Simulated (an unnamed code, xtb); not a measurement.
## Ligand exchange: C2H8OSi + C2H8Si → C2H10Si2 + C2H6O

Species: C2H8OSi `CC[SiH2]O`, singlet; C2H8Si `CC[SiH3]`, singlet; C2H10Si2 `CC[SiH2][SiH3]`, singlet; C2H6O (ethanol) `CCO`, singlet. The partners trade OH for SiH3: Si–OH and C–SiH3 bonds give way to Si–SiH3 and C–OH.

Shapes, held fixed at every level: PBE0-D4/def2-TZVP. Flexible molecules stand in one conformer, not always the lowest. Programs: unnamed code, xtb 6.7.1. The zero-point and thermal change to 298 K, harmonic and unscaled (PBE0-D4/def2-TZVP), is +2.7 kJ/mol.

| level | kind | ΔH(298 K) (kJ/mol) | less CCSD(T)/CBS estimate |
| --- | --- | --- | --- |
| GFN0-xTB | semi-empirical | +69.9 | -97.9 |
| HF/def2-SVP | Hartree–Fock | +152.0 | -15.8 |
| HF/def2-TZVPP | Hartree–Fock | +175.0 | +7.2 |
| r2SCAN-D4/def2-TZVPP | meta-GGA | +160.5 | -7.3 |
| PBE0-D4/def2-TZVPP | global hybrid | +149.5 | -18.3 |
| MP2/def2-SVP | perturbation theory | +155.5 | -12.3 |
| CCSD/def2-SVP | coupled cluster or CI | +142.8 | -25.0 |
| CCSD/def2-TZVPP | coupled cluster or CI | +166.7 | -1.1 |
| CCSD(T)/CBS estimate | coupled cluster or CI | +167.8 | 0.0 |

The highest level, CCSD(T)/CBS estimate, gives ΔH(298 K) = +167.8 kJ/mol; the levels span +69.9 to +175.0. GFN0-xTB strays far from the other rows. The column of differences is taken from that level and isn't an error. No measured value is set beside it here. The CBS estimate extrapolates MP2 from def2-TZVPP and def2-QZVPP and adds CCSD(T) − MP2 in the triple-zeta set, cores frozen.

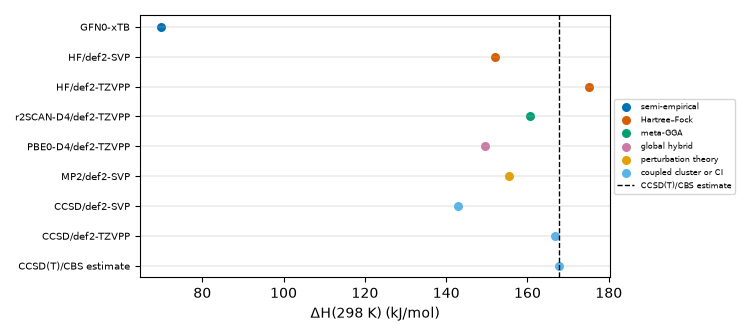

The values of the table, level by level.

Cost: runs on 1 to 4 threads of various Arm Neoverse and Intel Xeon processors (where recorded). Among them: PBE0-D4/def2-TZVP vibrational analysis in the unnamed code (4 runs, 9 to 14 atoms), 63 s to 3.1 min each on 2 to 4 threads. Some hosts were shared, so the times are rough. The unnamed code was a development build.
